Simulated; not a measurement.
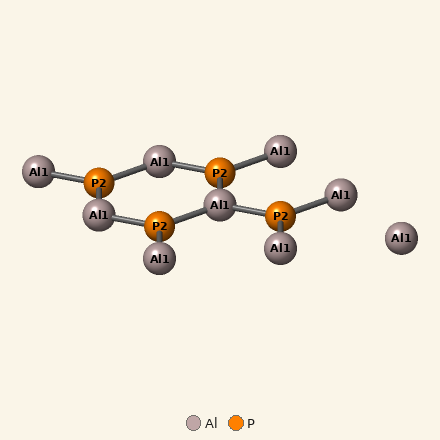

The system is Si on a two-dimensional sheet of AlP of the honeycomb type (2 atoms of substrate and one adsorbate in a 1 × 1 cell); the picture shows it without the atoms that are moved over the map. 
- Si is moved over the surface cell at a fixed height above a rigid substrate; the origin of the map has the adsorbate above Al1; the height is held at 3.30 Å.
- Places are given modulo a cell vector. The map is drawn in real space over the plane of the surface.
- The grid has 6 × 6 points; 10 points were computed and 26 follow by symmetry.
- All energies are given in meV relative to the lowest grid point.
- The magnetic moment jumps between some neighbouring points. With one adsorbate in each 1 × 1 cell, its nearest image is 3.9 Å away, so neighbouring adsorbates interact. At a fixed height the lowest place need not be the adsorption site.
- Level of theory: DFT PBE+D3(BJ), scalar-relativistic, plane waves, PAW. Settings: cutoff 420 eV, k-mesh 9×9×1, gaussian smearing 0.05 eV, spin-polarised.

Range: position of Si3 along the first surface vector from 0.000 to 0.833; position of Si3 along the second surface vector from 0.000 to 0.833.

What will the energy surface look like?

The lowest grid point is at the top site over a surface P atom, (2/6, 4/6) of the cell vectors. The highest grid point, a sixfold hollow (Al–Al–Al–P–P–P), (4/6, 2/6) of the cell vectors, lies 323 meV above the lowest.

| second ↓, first → | 0/6 | 1/6 | 2/6 | 3/6 | 4/6 | 5/6 |
| --- | --- | --- | --- | --- | --- | --- |
| 5/6 | 187 | 127 | 55 | 55 | 127 | 187 |
| 4/6 | 180 | 55 | 0 | 55 | 180 | 230 |
| 3/6 | 159 | 55 | 55 | 159 | 275 | 275 |
| 2/6 | 180 | 127 | 180 | 275 | 323 | 275 |
| 1/6 | 187 | 187 | 230 | 275 | 275 | 230 |
| 0/6 | 189 | 187 | 180 | 159 | 180 | 187 |

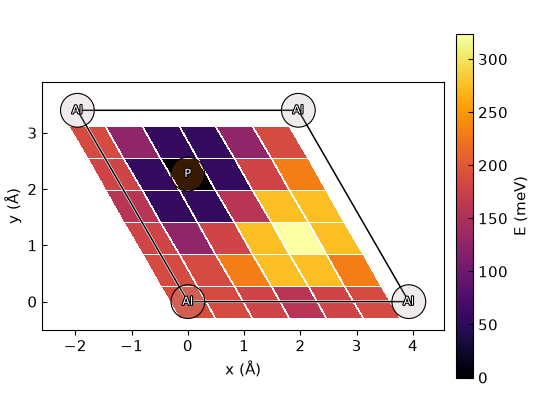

The picture shows one coloured cell a grid point, labelled circles for the atoms of the top layer, the outline of one cell of the plane.

The whole map (10 points run) took 6.7 min on 1 thread of Arm Neoverse V1 (shared host).

PAW datasets: the set soft_1.
